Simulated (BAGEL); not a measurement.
# C3H4FS− (SMILES C=C(F)C[S-]): HF/STO-3G (density fitting with qzvpp-jkfit)

Aim: the energy change on altering one bond length of C3H4FS− at HF/STO-3G (density fitting with qzvpp-jkfit), from 2 runs. 

The results are computed with BAGEL 1.2.2.

4 further runs of the same task are left out: 1 that didn't finish, 3 set aside as unsound or not needed.

## 1. Starting point

The species is C3H4FS− (9 atoms), meant as a singlet with charge -1. SMILES: `C=C(F)C[S-]`. Geometry: relaxed at GFN2-xTB. This is one conformer, not always the lowest.

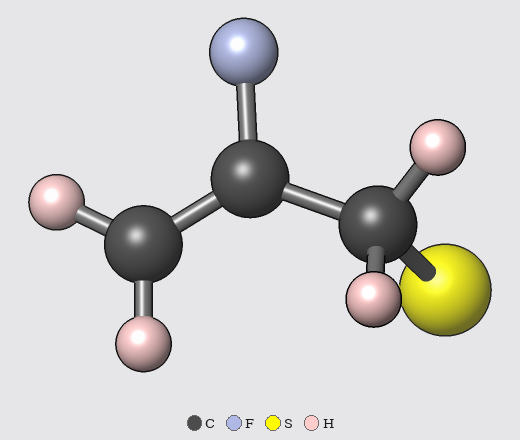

Viewed from a chosen angle; carbon dark grey, fluorine light blue, sulfur yellow, hydrogen pink.

## 2. A single-point energy at HF/STO-3G (density fitting with qzvpp-jkfit)

input.json reads:

```json
{ "bagel": [

{
  "title": "molecule",
  "basis": "sto-3g",
  "df_basis": "qzvpp-jkfit",
  "angstrom": "true",
  "geometry": [
    { "atom": "C", "xyz": [   -0.453640,    0.876150,    1.016400 ] },
    { "atom": "C", "xyz": [    0.392500,    0.151550,    0.292280 ] },
    { "atom": "F", "xyz": [    1.731720,    0.370290,    0.485440 ] },
    { "atom": "C", "xyz": [    0.080600,   -0.860230,   -0.735060 ] },
    { "atom": "S", "xyz": [   -0.235990,    0.035190,   -2.294430 ] },
    { "atom": "H", "xyz": [   -0.109650,    1.652990,    1.677140 ] },
    { "atom": "H", "xyz": [   -1.512120,    0.747300,    0.896780 ] },
    { "atom": "H", "xyz": [   -0.816270,   -1.427690,   -0.462260 ] },
    { "atom": "H", "xyz": [    0.922860,   -1.545540,   -0.876290 ] }
  ]
},
{ "title": "hf", "charge": -1 },
{ "title": "print", "file": "orbitals.molden", "orbitals": "true" }

]}
```

On the command line:

```console
BAGEL_NUM_THREADS=1 BAGEL input.json > input.out
```

Output:

```text
* using 1 threads per process

  ===============================================================
  ===============================================================

  *** Geometry ***

  { "atom" : "C", "xyz" : [     -0.857255,      1.655684,      1.920718 ] },
  { "atom" : "C", "xyz" : [      0.741718,      0.286388,      0.552329 ] },
  { "atom" : "F", "xyz" : [      3.272477,      0.699747,      0.917349 ] },
  { "atom" : "C", "xyz" : [      0.152312,     -1.625599,     -1.389062 ] },
  { "atom" : "S", "xyz" : [     -0.445956,      0.066499,     -4.335844 ] },
  { "atom" : "H", "xyz" : [     -0.207208,      3.123698,      3.169335 ] },
  { "atom" : "H", "xyz" : [     -2.857493,      1.412192,      1.694669 ] },
  { "atom" : "H", "xyz" : [     -1.542527,     -2.697943,     -0.873545 ] },
  { "atom" : "H", "xyz" : [      1.743953,     -2.920647,     -1.655948 ] },

  Number of auxiliary basis functions:      502

  Since a DF basis is specified, we compute 2- and 3-index integrals:
    o Being stored without compression. Storage requirement is 0.004 GB

  Number of basis functions:       33
  Number of electrons      :       47

    * METHOD: MOLECULE                             0.13

  *** RHF ***

  === Nuclear Repulsion ===
   205.1192485710

      * DIIS with orbital gradients will be used.

  === RHF iteration (sto-3g) ===
      0       -605.36723493          0.01798699           0.02
      1       -605.50156919          0.00643893           0.01
      2       -605.51578039          0.00172852           0.01
      3       -605.51743968          0.00047586           0.01
      4       -605.51757512          0.00015188           0.01
      5       -605.51760018          0.00003406           0.01
      6       -605.51760167          0.00001278           0.02
      7       -605.51760192          0.00000515           0.04
      8       -605.51760196          0.00000156           0.03
      9       -605.51760196          0.00000053           0.02
     10       -605.51760196          0.00000021           0.02
     11       -605.51760196          0.00000006           0.02
     12       -605.51760196          0.00000002           0.02
     13       -605.51760196          0.00000001           0.02
    * SCF iteration converged.

    * Permanent dipole moment:
           (   -0.507422,     0.070136,    -1.732919) a.u.

    * METHOD: HF                                   0.32

    * METHOD: PRINT                                0.00

  ===============================================================
```

Run time: 0.6 s. Hardware: 1 thread of Intel Xeon 6975P-C (Granite Rapids), shared host.

## 3. The distorted shape, same level

input.json reads:

```json
{ "bagel" : [

{
  "title" : "molecule",
  "basis" : "sto-3g",
  "df_basis" : "qzvpp-jkfit",
  "angstrom" : "true",
  "geometry" : [
    { "atom" : "C", "xyz" : [   -0.358658,    0.607511,    1.484233 ] },
    { "atom" : "C", "xyz" : [    0.487482,   -0.117089,    0.760113 ] },
    { "atom" : "F", "xyz" : [    1.826702,    0.101651,    0.953273 ] },
    { "atom" : "C", "xyz" : [    0.175582,   -1.128869,   -0.267227 ] },
    { "atom" : "S", "xyz" : [   -0.235990,    0.035190,   -2.294430 ] },
    { "atom" : "H", "xyz" : [   -0.014668,    1.384351,    2.144973 ] },
    { "atom" : "H", "xyz" : [   -1.417138,    0.478661,    1.364613 ] },
    { "atom" : "H", "xyz" : [   -0.721288,   -1.696329,    0.005573 ] },
    { "atom" : "H", "xyz" : [    1.017842,   -1.814179,   -0.408457 ] }
  ]
},
{
  "title" : "hf",
  "charge" : -1
},
{
  "title" : "print",
  "file" : "orbitals.molden",
  "orbitals" : "true"
}

]}
```

On the command line:

```console
BAGEL_NUM_THREADS=1 BAGEL input.json > input.out
```

Output:

```text
* using 1 threads per process

  ===============================================================
  ===============================================================

  *** Geometry ***

  { "atom" : "C", "xyz" : [     -0.677765,      1.148029,      2.804794 ] },
  { "atom" : "C", "xyz" : [      0.921207,     -0.221266,      1.436405 ] },
  { "atom" : "F", "xyz" : [      3.451966,      0.192093,      1.801425 ] },
  { "atom" : "C", "xyz" : [      0.331802,     -2.133253,     -0.504986 ] },
  { "atom" : "S", "xyz" : [     -0.445956,      0.066499,     -4.335844 ] },
  { "atom" : "H", "xyz" : [     -0.027719,      2.616044,      4.053412 ] },
  { "atom" : "H", "xyz" : [     -2.678003,      0.904538,      2.578745 ] },
  { "atom" : "H", "xyz" : [     -1.363037,     -3.205597,      0.010531 ] },
  { "atom" : "H", "xyz" : [      1.923443,     -3.428301,     -0.771872 ] },

  Number of auxiliary basis functions:      502

  Since a DF basis is specified, we compute 2- and 3-index integrals:
    o Being stored without compression. Storage requirement is 0.004 GB

  Number of basis functions:       33
  Number of electrons      :       47

    * METHOD: MOLECULE                             0.13

  *** RHF ***

  === Nuclear Repulsion ===
   190.1928497637

      * DIIS with orbital gradients will be used.

  === RHF iteration (sto-3g) ===
      0       -605.13697154          0.02356493           0.02
      1       -605.39889615          0.01171074           0.02
      2       -605.45235972          0.00231134           0.02
      3       -605.45661971          0.00070635           0.02
      4       -605.45696275          0.00025452           0.02
      5       -605.45702142          0.00008732           0.02
      6       -605.45703132          0.00005211           0.02
      7       -605.45703692          0.00003460           0.02
      8       -605.45704091          0.00001570           0.02
      9       -605.45704171          0.00000510           0.02
     10       -605.45704177          0.00000158           0.02
     11       -605.45704177          0.00000051           0.02
     12       -605.45704177          0.00000020           0.02
     13       -605.45704177          0.00000008           0.02
     14       -605.45704177          0.00000005           0.02
     15       -605.45704177          0.00000003           0.01
     16       -605.45704177          0.00000002           0.01
     17       -605.45704177          0.00000001           0.05
    * SCF iteration converged.

    * Permanent dipole moment:
           (   -0.427778,    -0.080206,    -1.168987) a.u.

    * METHOD: HF                                   0.38

    * METHOD: PRINT                                0.00

  ===============================================================
```

It took 0.66 s on 1 thread of Intel Xeon 6975P-C (Granite Rapids), shared host.

## 4. Results

Level: HF/STO-3G (density fitting with qzvpp-jkfit).

```
                                                              quantity          value
                                             first shape: total energy  -605.51760 Eh
                                              first shape: HOMO energy        3.60 eV
                                              first shape: LUMO energy       14.13 eV
    first shape: HOMO–LUMO gap (to an unbound level, set by the basis)       10.52 eV
                                         distorted shape: total energy  -605.45704 Eh
                                          distorted shape: HOMO energy        1.97 eV
                                          distorted shape: LUMO energy       13.40 eV
distorted shape: HOMO–LUMO gap (to an unbound level, set by the basis)       11.44 eV
     energy change with the C4–S5 bond stretched from 1.826 to 2.374 Å       1.648 eV
```

With the C4–S5 bond stretched from 1.826 to 2.374 Å the energy rises by 1.65 eV (38 kcal/mol). The first shape isn't relaxed at this level, so the change isn't measured from a minimum. The minimal basis adds a large error of its own. The HOMO (first shape) lies at positive energy, 3.60 eV: the electron is unbound at this level or held by a compact basis; values depend on the basis. The HOMO (distorted shape) lies at positive energy, 1.97 eV: the electron is unbound at this level or held by a compact basis; values depend on the basis.
